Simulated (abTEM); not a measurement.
# High-resolution microscope picture of AlPt₃ along [110]

AlPt₃, cubic, space group Pm3̄m (No. 221); a = 3.921 Å. Simulated picture (abTEM, multislice) for a parallel beam of 300 keV electrons through 22 Å of crystal, with a spherical aberration of 2.0 µm and a 35 mrad aperture. Underfocus counts as positive. On the right, the intensity at the marked columns in five pictures at separate settings of the focus.

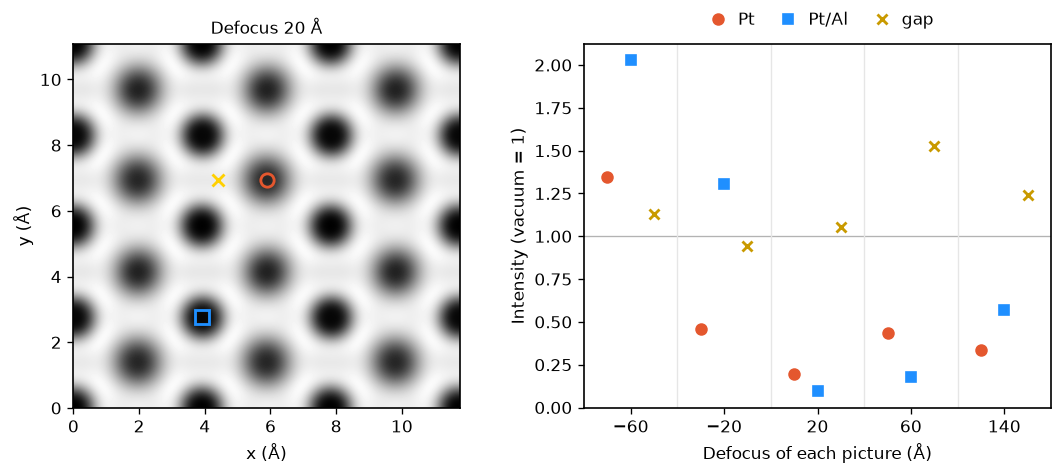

The Pt/Al column is dark at a defocus of 20 Å (0.09 of the vacuum level) and bright at −60 Å (2.03). So a spot's brightness alone doesn't tell whether an atom sits there. In the picture shown, the darkest of these places is the Pt/Al column (0.09) and the brightest the gap (1.06).

The run (abTEM, HRTEM image, AlPt3) took 8.3 s on 1 thread of Arm Neoverse N1, shared host.
